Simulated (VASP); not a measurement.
# SnTe2: band edges, masses and strain

Wanted: where the band edges of SnTe2 lie, how heavy the carriers are and how strain moves the gap. The cell is generated by rule, not measured, and may not be a known phase.

Program: VASP 6.6.1. Level of theory: PBE; plane waves and PAW (Sn_d, Te), in the first sound run; inputs show where later runs differ. Results are calculated unless marked as measured.

The structure was built from a prototype and need not be the compound's stable phase.

## (1) Starting point

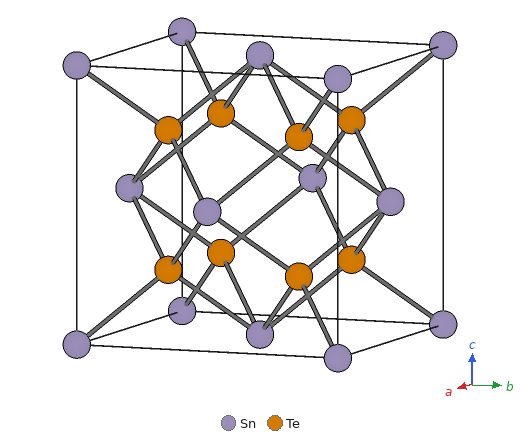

The starting structure, seen slightly off an axis (tin purple, tellurium orange). This picture shows the conventional cell, with its axes. Some periodic images of atoms are drawn too.

As a file:

```cif
data_structure
_symmetry_space_group_name_H-M 'Fm-3m'
_symmetry_Int_Tables_number 225
_cell_length_a 7.5896
_cell_length_b 7.5896
_cell_length_c 7.5896
_cell_angle_alpha 90.000
_cell_angle_beta 90.000
_cell_angle_gamma 90.000
_cell_volume 437.18
loop_
_atom_site_label
_atom_site_type_symbol
_atom_site_symmetry_multiplicity
_atom_site_Wyckoff_symbol
_atom_site_fract_x
_atom_site_fract_y
_atom_site_fract_z
_atom_site_occupancy
Sn1 Sn 4 a 0.00000 0.00000 0.00000 1
Te1 Te 8 c 0.25000 0.75000 0.75000 1
```

## (2) Relaxation of the atoms

The cell is kept as given; the atoms are relaxed first, so that no residual force shifts the band edges.

INCAR reads:

```
SYSTEM = SnTe2
PREC = Accurate
ENCUT = 400
EDIFF = 1E-06
NELM = 100
ISMEAR = 0
SIGMA = 0.02
LREAL = .FALSE.
ALGO = Normal
GGA = PE
NBANDS = 19
LORBIT = 11
LWAVE = .FALSE.
LCHARG = .FALSE.
KPAR = 4
IBRION = 2
NSW = 40
ISIF = 2
EDIFFG = -0.005
```

POSCAR reads:

```
SnTe2
1.0
    0.0000000000      3.7948100000      3.7948100000
    3.7948100000      0.0000000000      3.7948100000
    3.7948100000      3.7948100000      0.0000000000
Sn Te
1 2
Direct
    0.0000000000      0.0000000000      0.0000000000
    0.2500000000      0.2500000000      0.2500000000
    0.7500000000      0.7500000000      0.7500000000
```

KPOINTS reads:

```
Automatic mesh
0
Gamma
6 6 6
0 0 0
```

PAW data sets: Sn_d and Te (PBE family, release 64).

The run is started by

```bash
mpirun -np 4 vasp_std
```

The log of the run:

```text
[banner, memory and clock lines left out]
running    4 mpi-ranks, on    1 nodes
 distrk:  each k-point on    1 cores,    4 groups
 distr:  one band on    1 cores,    1 groups

 POSCAR found type information on POSCAR SnTe
 POSCAR found :  2 types and       3 ions
 LDA part: xc-table for (Slater+PW92), standard interpolation
 POSCAR, INCAR and KPOINTS ok, starting setup
 FFT: planning ... GRIDC
 FFT: planning ... GRID_SOFT
 FFT: planning ... GRID
 WAVECAR not read
 entering main loop
       N       E                     dE             d eps       ncg     rms          rms(c)
DAV:   1     0.158317541340E+03    0.15832E+03   -0.10145E+04   616   0.113E+03
DAV:   2     0.628241592574E+01   -0.15204E+03   -0.14872E+03   668   0.289E+02
DAV:   3    -0.914898518964E+01   -0.15431E+02   -0.15161E+02   721   0.947E+01
DAV:   4    -0.971091572030E+01   -0.56193E+00   -0.56064E+00   688   0.192E+01
DAV:   5    -0.973419489017E+01   -0.23279E-01   -0.23278E-01   800   0.390E+00    0.524E+00
DAV:   6    -0.970917146624E+01    0.25023E-01   -0.73628E-02   699   0.219E+00    0.338E+00
DAV:   7    -0.971184373172E+01   -0.26723E-02   -0.41233E-02   705   0.127E+00    0.377E-01
DAV:   8    -0.971094180255E+01    0.90193E-03   -0.11435E-02   668   0.900E-01    0.115E-01
DAV:   9    -0.971105304035E+01   -0.11124E-03   -0.13050E-03   680   0.330E-01    0.448E-02
DAV:  10    -0.971107246122E+01   -0.19421E-04   -0.21505E-04   656   0.131E-01    0.159E-02
DAV:  11    -0.971108865070E+01   -0.16189E-04   -0.48943E-05   686   0.413E-02    0.176E-02
DAV:  12    -0.971108827782E+01    0.37288E-06   -0.83203E-06   680   0.219E-02
   1 F= -.97110883E+01 E0= -.97102476E+01  d E =-.971109E+01
 curvature:   0.00 expect dE= 0.000E+00 dE for cont linesearch  0.000E+00
 trial: gam= 0.00000 g(F)=  0.103E-47 g(S)=  0.000E+00 ort = 0.000E+00 (trialstep = 0.100E+01)
 search vector abs. value=  0.100E-09
 reached required accuracy - stopping structural energy minimisation
```

The job ended after 12 s (4 MPI ranks of Intel Xeon Platinum 8259CL at 2.50GHz (Skylake/Cascade Lake), shared host; peak memory 0.83 GiB).

Lines that name or quote the potential files are left out of all logs, and their timing lines are given in words.

OUTCAR, selected parts (step 2):

```text
ion  position               nearest neighbor table
   1  0.000  0.000  0.000-   3 3.29   3 3.29   3 3.29   2 3.29   3 3.29   2 3.29   2 3.29   2 3.29

  LATTYP: Found a face centered cubic cell.
 ALAT       =     7.5896200000

 Subroutine GETGRP returns: Found 48 space group operations
 (whereof 48 operations were pure point group operations)

The static configuration has the point symmetry O_h .

 Found     16 irreducible k-points:

   k-points           NKPTS =     16   k-points in BZ     NKDIM =     16   number of bands    NBANDS=     19

   dimension x,y,z NGX =    36 NGY =   36 NGZ =   36
   dimension x,y,z NGXF=    72 NGYF=   72 NGZF=   72

   ENCUT  =  400.0 eV  29.40 Ry    5.42 a.u.   8.75  8.75  8.75*2*pi/ulx,y,z

   NELECT =      26.0000    total number of electrons

 k-points in reciprocal lattice and weights: Automatic mesh
   0.00000000  0.00000000  0.00000000       0.005
   0.16666667  0.00000000  0.00000000       0.037
   0.33333333  0.00000000  0.00000000       0.037
   0.50000000  0.00000000  0.00000000       0.019
   0.16666667  0.16666667  0.00000000       0.028
   0.33333333  0.16666667  0.00000000       0.111
   0.50000000  0.16666667  0.00000000       0.111
  -0.33333333  0.16666667  0.00000000       0.111
  -0.16666667  0.16666667  0.00000000       0.056
[...]
-0.33333333  0.33333333  0.16666667       0.111
  -0.33333333  0.50000000  0.16666667       0.056

 average (electrostatic) potential at core
       1-102.2560       2 -89.6430       3 -89.6430

 E-fermi :   4.7208

 k-point     1 :       0.0000    0.0000    0.0000
  band No.  band energies     occupation
    ...
     10       2.3420      2.00000
     11       2.3420      2.00000
     12       3.4787      2.00000
     13       3.4787      2.00000
     14       3.4787      2.00000
     15       6.3937      0.00000
     16       6.3937      0.00000
     17       6.3937      0.00000
     18       9.6400      0.00000
     19       9.6400      0.00000

 k-point     2 :       0.1667    0.0000    0.0000
  band No.  band energies     occupation
    ...
     10       2.2437      2.00000
     11       2.2437      2.00000
     12       3.4186      2.00000
     13       3.4186      2.00000
     14       4.4311      2.00000
     15       6.5401      0.00000
     16       6.5842      0.00000
     17       6.5842      0.00000
     18      10.2570      0.00000
     19      10.2570      0.00000

 k-point     3 :       0.3333    0.0000    0.0000
  band No.  band energies     occupation
    ...
      9       2.1111      2.00000
     10       2.1111      2.00000
     11       2.3090      2.00000
     12       3.1999      2.00000
     13       3.1999      2.00000
     14       5.0520      0.00000
     15       7.2667      0.00000
     16       7.2667      0.00000
     17       7.8863      0.00000
     18      10.9304      0.00000
    ...

  Total       -1.3469642     -1.3469642     -1.3469642     -0.0000000     -0.0000000     -0.0000000
  in kB      -19.7454273    -19.7454273    -19.7454273     -0.0000000     -0.0000000     -0.0000000
  external PRESSURE =     -19.7454273 kB  Pullay stress =       0.0000000 kB

  energy-cutoff  :      400.00
  volume of cell :      109.29
      direct lattice vectors                 reciprocal lattice vectors
     0.000000000  3.794810000  3.794810000    -0.131758902  0.131758902  0.131758902
     3.794810000  0.000000000  3.794810000     0.131758902 -0.131758902  0.131758902
     3.794810000  3.794810000  0.000000000     0.131758902  0.131758902 -0.131758902

 POSITION                                       TOTAL-FORCE (eV/Angst)
 -----------------------------------------------------------------------------------
      0.00000      0.00000      0.00000        -0.000000     -0.000000     -0.000000
      1.89741      1.89741      1.89741         0.000000     -0.000000      0.000000
      5.69222      5.69222      5.69222         0.000000      0.000000     -0.000000
 -----------------------------------------------------------------------------------
    total drift:                               -0.000000      0.000000      0.000000

  FREE ENERGIE OF THE ION-ELECTRON SYSTEM (eV)
  ---------------------------------------------------
  free  energy   TOTEN  =        -9.7110882778 eV

  energy  without entropy=       -9.7094069457  energy(sigma->0) =       -9.71024761

 reached required accuracy - stopping structural energy minimisation

 total charge
# of ion       s       p       d       tot
------------------------------------------
    1        1.359   0.688   9.981  12.028
    2        1.414   1.834   0.021   3.269
    3        1.414   1.834   0.021   3.269
--------------------------------------------------
tot          4.188   4.355  10.024  18.567

[... 3 further parts left out ...]
```

CONTCAR:

```
SnTe2
   1.00000000000000
     0.0000000000000000    3.7948100000000000    3.7948100000000000
     3.7948100000000000    0.0000000000000000    3.7948100000000000
     3.7948100000000000    3.7948100000000000    0.0000000000000000
  Sn              Te
     1     2
Direct
     0.0000000000000000    0.0000000000000000    0.0000000000000000
     0.2500000000000000    0.2500000000000000    0.2500000000000000
     0.7500000000000000    0.7500000000000000    0.7500000000000000
```

The k-mesh is coarse for a metal. The run keeps the 48 symmetry operations of its start, so it cannot find a distortion of lower symmetry.

The forces vanish from the start, and no atom moves.

Numbers from this step:

| Quantity | Value |
| --- | --- |
| SCF cycles | 12 |
| electrons | 26 |
| bands | 19 |
| irreducible k-points | 16 |
| symmetry operations | 48 |
| free energy (TOTEN) | -9.711 eV |
| energy at zero smearing | -9.710 eV |
| Fermi energy | 4.721 eV |
| pressure | -1.975 GPa |
| metallic | yes |

## (3) Bands on a dense mesh

A dense even mesh and a path are solved together, since either alone can miss a band edge.

Edit INCAR of step 2 so:

```diff
@@ -10,3 +10,3 @@
 GGA = PE
-NBANDS = 19
+NBANDS = 26
 LORBIT = 11
@@ -15,5 +15,2 @@
 KPAR = 4
-IBRION = 2
-NSW = 40
 ISIF = 2
-EDIFFG = -0.005
```

POSCAR is that of step 2.

KPOINTS reads:

```
Automatic mesh
0
Gamma
10 10 10
0 0 0
```

KPOINTS_OPT reads:

```
Line mode
24
Line-mode
Reciprocal
  0.00000000   0.00000000   0.00000000 GAMMA
  0.50000000   0.00000000   0.50000000 X

  0.50000000   0.00000000   0.50000000 X
  0.50000000   0.25000000   0.75000000 W

  0.50000000   0.25000000   0.75000000 W
  0.37500000   0.37500000   0.75000000 K

  0.37500000   0.37500000   0.75000000 K
  0.00000000   0.00000000   0.00000000 GAMMA

  0.00000000   0.00000000   0.00000000 GAMMA
  0.50000000   0.50000000   0.50000000 L

  0.50000000   0.50000000   0.50000000 L
  0.62500000   0.25000000   0.62500000 U

  0.62500000   0.25000000   0.62500000 U
  0.50000000   0.25000000   0.75000000 W

  0.50000000   0.25000000   0.75000000 W
  0.50000000   0.50000000   0.50000000 L

  0.50000000   0.50000000   0.50000000 L
  0.37500000   0.37500000   0.75000000 K

  0.62500000   0.25000000   0.62500000 U
  0.50000000   0.00000000   0.50000000 X
```

The run is started by

```bash
mpirun -np 4 vasp_std
```

The log of the run:

```text
[... set-up lines as in an earlier step ...]
 entering main loop
       N       E                     dE             d eps       ncg     rms          rms(c)
DAV:   1     0.165333510486E+03    0.16533E+03   -0.94892E+03  2464   0.825E+02
DAV:   2     0.101256778794E+02   -0.15521E+03   -0.14711E+03  2550   0.246E+02
DAV:   3    -0.898041498777E+01   -0.19106E+02   -0.18791E+02  3080   0.804E+01
DAV:   4    -0.970446768975E+01   -0.72405E+00   -0.72290E+00  2942   0.166E+01
DAV:   5    -0.973227796494E+01   -0.27810E-01   -0.27809E-01  3568   0.327E+00    0.521E+00
DAV:   6    -0.970980860914E+01    0.22469E-01   -0.57249E-02  3042   0.155E+00    0.334E+00
DAV:   7    -0.971215312294E+01   -0.23445E-02   -0.30320E-02  3068   0.834E-01    0.381E-01
DAV:   8    -0.971181412707E+01    0.33900E-03   -0.48810E-03  2982   0.481E-01    0.899E-02
DAV:   9    -0.971203435734E+01   -0.22023E-03   -0.34796E-04  2630   0.947E-02    0.317E-02
DAV:  10    -0.971205376811E+01   -0.19411E-04   -0.20482E-05  3062   0.210E-02    0.236E-02
DAV:  11    -0.971206497170E+01   -0.11204E-04   -0.22039E-05  2594   0.223E-02    0.581E-03
DAV:  12    -0.971206522153E+01   -0.24983E-06   -0.91069E-07  2328   0.729E-03
   1 F= -.97120652E+01 E0= -.97115341E+01  d E =-.106220E-02
 Start KPOINTS_OPT (optional k-point list driver)
k-point batch [1-47\240]
       N       E                     dE             ncg
DAV:   1     0.537703484381E+03   -0.22153E+05     2488
DAV:   2    -0.676101413739E+04   -0.72987E+04     2594
DAV:   3    -0.765939483037E+04   -0.89838E+03     3030
DAV:   4    -0.769345196771E+04   -0.34057E+02     2784
DAV:   5    -0.769472478606E+04   -0.12728E+01     3414
DAV:   6    -0.769475271997E+04   -0.27934E-01     2978
DAV:   7    -0.769475359607E+04   -0.87610E-03     3592
DAV:   8    -0.769475360564E+04   -0.95742E-05     2464
DAV:   9    -0.769475360627E+04   -0.62755E-06     1946
[...]
k-point batch [236-240\240]
       N       E                     dE             ncg
DAV:   1     0.254228658751E+05   -0.31592E+04      272
DAV:   2     0.246331656071E+05   -0.78970E+03      276
DAV:   3     0.245318026788E+05   -0.10136E+03      320
DAV:   4     0.245276561449E+05   -0.41465E+01      280
DAV:   5     0.245275130506E+05   -0.14309E+00      318
DAV:   6     0.245275080050E+05   -0.50456E-02      316
DAV:   7     0.245275078702E+05   -0.13480E-03      352
DAV:   8     0.245275078693E+05   -0.87169E-06      278
```

It took 91 s on 4 MPI ranks; peak memory 1.1 GiB; 6 min of CPU time.

From OUTCAR (step 3):

```text
The static configuration has the point symmetry O_h .

 Found     47 irreducible k-points:

   k-points           NKPTS =     47   k-points in BZ     NKDIM =     47   number of bands    NBANDS=     26

   NELECT =      26.0000    total number of electrons

 E-fermi :   4.6955

 k-point     1 :       0.0000    0.0000    0.0000
  band No.  band energies     occupation
    ...
     10       2.3412      2.00000
     11       2.3412      2.00000
     12       3.4815      2.00000
     13       3.4815      2.00000
     14       3.4815      2.00000
     15       6.3955      0.00000
     16       6.3955      0.00000
     17       6.3955      0.00000
     18       9.6405      0.00000
     19       9.6405      0.00000
    ...

 k-point     2 :       0.1000    0.0000    0.0000
  band No.  band energies     occupation
    ...
     10       2.3007      2.00000
     11       2.3007      2.00000
     12       3.4638      2.00000
     13       3.4638      2.00000
     14       3.9459      2.00000
     15       6.4112      0.00000
     16       6.4562      0.00000
     17       6.4562      0.00000
     18       9.8757      0.00000
     19       9.8757      0.00000
    ...

  Total       -1.3020996     -1.3020996     -1.3020996      0.0000000     -0.0000000      0.0000000
  in kB      -19.0877482    -19.0877482    -19.0877482      0.0000000     -0.0000000      0.0000000
  external PRESSURE =     -19.0877482 kB  Pullay stress =       0.0000000 kB

 POSITION                                       TOTAL-FORCE (eV/Angst)
 -----------------------------------------------------------------------------------
      0.00000      0.00000      0.00000         0.000000      0.000000      0.000000
      1.89741      1.89741      1.89741        -0.000000     -0.000000     -0.000000
      5.69222      5.69222      5.69222         0.000000      0.000000      0.000000
 -----------------------------------------------------------------------------------
    total drift:                               -0.000000      0.000000      0.000000

  FREE ENERGIE OF THE ION-ELECTRON SYSTEM (eV)
  ---------------------------------------------------
  free  energy   TOTEN  =        -9.7120652215 eV

  energy  without entropy=       -9.7110030168  energy(sigma->0) =       -9.71153412

 total charge
# of ion       s       p       d       tot
------------------------------------------
    1        1.364   0.686   9.981  12.032
    2        1.414   1.834   0.021   3.269
    3        1.414   1.834   0.021   3.269
--------------------------------------------------
tot          4.192   4.353  10.024  18.569

[... 6 parts as in an earlier step ...]

[... 6 further parts left out ...]
```

This step gave:

```yaml
bands: 26
irreducible_k_points: 47
free_energy_toten: -9.712 eV
energy_at_zero_smearing: -9.712 eV
fermi_energy: 4.696 eV
pressure: -1.909 GPa
```

The electronic bands at the labelled points (eV, zero at the Fermi level; # counts the bands kept):

```
    point     #3     #4     #5     #6     #7    #8    #9   #10
        Γ  -2.35  -2.35  -1.21  -1.21  -1.21  1.70  1.70  1.70
        X  -3.85  -1.53   0.44   0.44   0.98  1.97  3.97  3.97
        W  -2.27  -2.27  -0.82   0.64   0.74  2.58  3.49  3.49
        K  -3.57  -0.93  -0.85  -0.20   0.79  3.11  3.41  3.43
        Γ  -2.35  -2.35  -1.21  -1.21  -1.21  1.70  1.70  1.70
        L  -2.62  -2.27  -1.63  -1.63   0.52  3.13  3.13  4.18
        U  -3.57  -0.93  -0.85  -0.20   0.79  3.11  3.41  3.43
        W  -2.27  -2.27  -0.82   0.64   0.74  2.58  3.49  3.49
        L  -2.62  -2.27  -1.63  -1.63   0.52  3.13  3.13  4.18
        K  -3.57  -0.93  -0.85  -0.20   0.79  3.11  3.41  3.43
jump to U  -3.57  -0.93  -0.85  -0.20   0.79  3.11  3.41  3.43
        X  -3.85  -1.53   0.44   0.44   0.98  1.97  3.97  3.97
```

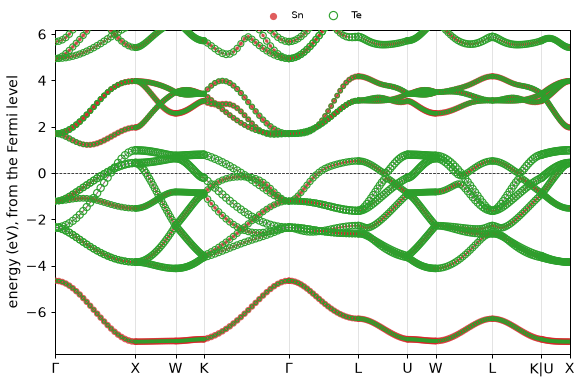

Electronic bands along the path; dots are coloured as in the legend, and their area grows with the weight.

Of the bands kept, 3 cross the Fermi level on this path.

[end of part 1 of 2]

[Lines on the potential files, build, host, timing and source positions are cut from VASP's logs without a mark.]

[Logs are printed without paths, hosts, clocks, repeated set-up lines and the standing remarks that a program may print on its own settings, such as how far it seeks lower states.]

[Hosts, paths, dates, database ids (printed as entryN), source tags and the programs' standing remarks are cut or masked in the printed files.]

[In band tables of VASP the shares of atoms and orbitals are scaled to a sum of 1 inside the atoms' spheres.]
